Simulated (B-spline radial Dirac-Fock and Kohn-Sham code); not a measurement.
Dubnium in charge state +31 (Db³¹⁺) ([Xe] 4f14 5d6). Method: Dirac–Fock ΔSCF energies in intermediate coupling of the two holes, Coulomb rates, valence shells as spectators (computed with a radial B-spline solver).

A figure with this caption is to be made: «The Auger multiplet of an M4 hole with both final holes in N67, lines labelled by the leading pair of holes and J, as sticks. Kinetic energies count from the vacuum level; very weak lines are left out. Lines are named by their largest jj component, which in light atoms can differ from the customary names.» What will it show?

The strongest line is M4-N6N7 J=6 at 3.0508 keV (51 % of the multiplet), followed by M4-N6N6 J=4 at 3.0358 keV (21 %), M4-N6N7 J=5 at 3.0620 keV (11 %), M4-N6N7 J=4 at 3.0596 keV (7.4 %). The lines shown span 3.014 keV to 3.062 keV.

The result:

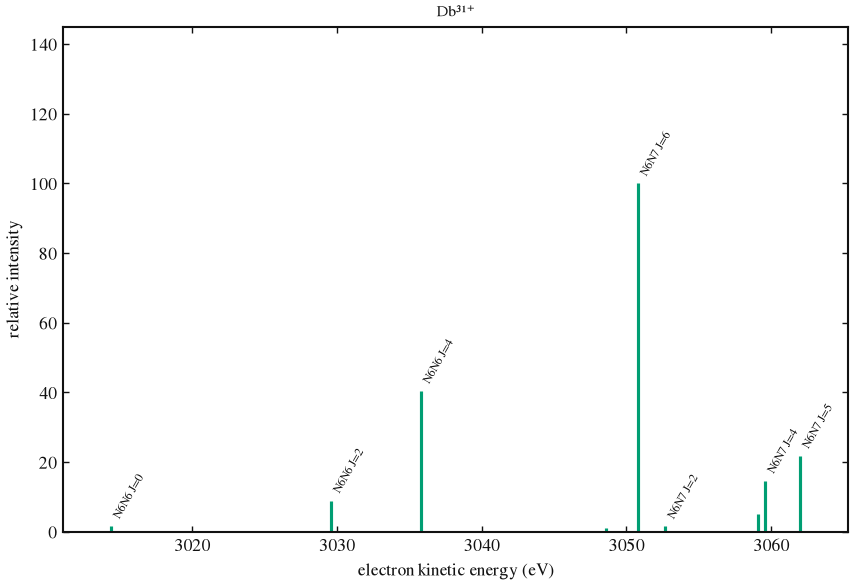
